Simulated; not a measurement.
System: NaScSe2 (I-III-VI2 or I-V-VI2 ordering, started on the rocksalt lattice) (P4/nmm).

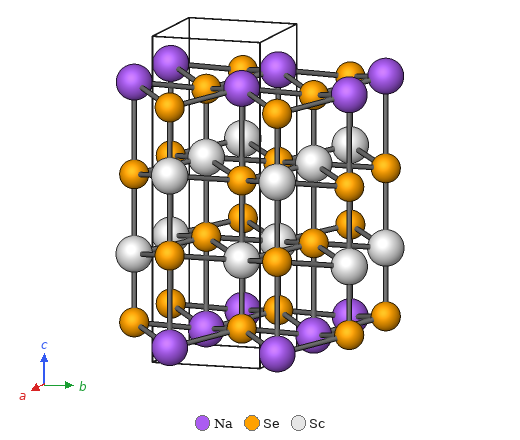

The structure (sodium purple, selenium orange, scandium white). 2×2×1 cells are drawn. Some periodic images of atoms are drawn too.

The structure was built from a prototype and need not be the compound's stable phase.

Symmetry: P4/nmm, No. 129, tetragonal system. Conventional cell: a = 4.013 Å, b = 4.013 Å, c = 11.700 Å, α = 90.00°, β = 90.00°, γ = 90.00°. Na has 6 Se at 2.87 to 3.30 Å nearest. Se has 1 Sc at 2.46 Å and 5 Na at 2.87 to 3.08 Å nearest. Nearest to Se lie 5 Sc at 2.86 Å and 1 Na at 3.30 Å. Nearest to Sc lie 6 Se at 2.46 to 2.86 Å. It derives from Na1Sc1Se2. Farther neighbours and most contacts between anions are not listed.

```yaml
crystal:
  lattice:
    - [4.01270, 0.00000, 0.00000]
    - [0.00000, 4.01270, 0.00000]
    - [0.00000, 0.00000, 11.69961]
  atoms:
    - { symbol: Na, position: [0.50000, 0.00000, 0.88803] }
    - { symbol: Se, position: [0.50000, 0.00000, 0.15131] }
    - { symbol: Na, position: [0.00000, 0.50000, 0.11197] }
    - { symbol: Se, position: [0.00000, 0.50000, 0.39442] }
    - { symbol: Sc, position: [0.50000, 0.00000, 0.36115] }
    - { symbol: Se, position: [0.50000, 0.00000, 0.60558] }
    - { symbol: Sc, position: [0.00000, 0.50000, 0.63885] }
    - { symbol: Se, position: [0.00000, 0.50000, 0.84869] }
```

The structure was relaxed with PBE. The runs that relaxed it are not among those shown. PAW set soft_2, made with PBE.

Gaps computed with an electronic-structure code without a self-energy: PBE 0.20 eV, PBE+SOC 0.10 eV and HSE06 0.91 eV.

**Question.** Estimate the G0W0@PBE gap with 4×4×2 mesh, 562 empty bands, screening to 120 eV, default PAW files.

About 1.58 eV: on its mesh the run moves the gap from 0.21 eV by +1.38 eV. Among the scalar-relativistic levels given, HSE06 is nearest (−0.67 eV). Spin-orbit coupling is not in that value; its −0.10 eV at the PBE level would bring it to about 1.49 eV. Bands and cutoff are finite, so the gap is not at the basis limit. The miss can reach some tenths of an eV and take either sign; the mesh is an error of its own. The 4×4×2 mesh is coarse for this cell (its supercell is 16 Å along the shortest edge). The RPA ε∞ on it, from the PBE start, is 6.33 and 9.82; such meshes misread the long-range screening, most where the gap is narrow. The many-body steps are scalar-relativistic: spin-orbit coupling is not in them.

Measured cost of this study's runs, whether or not they are used above (NaScSe2, 8 atoms, cutoff 420 eV), all on 4 threads of Arm Neoverse V1, shared host:

| run | level | k-mesh | empty bands | screening cutoff | frequencies | wall time |
| --- | --- | --- | --- | --- | --- | --- |
| SCF and bands | PBE | 6×6×2 | – | – | – | 10 s |
| G0W0 | PBE | 4×4×2 | 562 | 120 eV | contour deformation | 15 min |
| SCF and bands | HSE06 | 4×4×2 | – | – | – | 2.1 min |
| SCF and bands | PBE, spin-orbit | 6×6×2 | – | – | – | 54 s |

[Paths, hosts, dates, memory and timing lines, banners, echoed tables and standing remarks are left out of the program output.]

[Logs are printed without paths, hosts, clocks, repeated set-up lines and the standing remarks that a program may print on its own settings, such as how far it seeks lower states.]

[Runs of the session that timed out or met a known fault of the program may be left out.]

[Cells called generated may have been cut or substituted from an entry of the Crystallography Open Database or the Materials Project.]

[Hosts, paths, dates, database ids (printed as entryN), source tags and the programs' standing remarks are cut or masked in the printed files.]
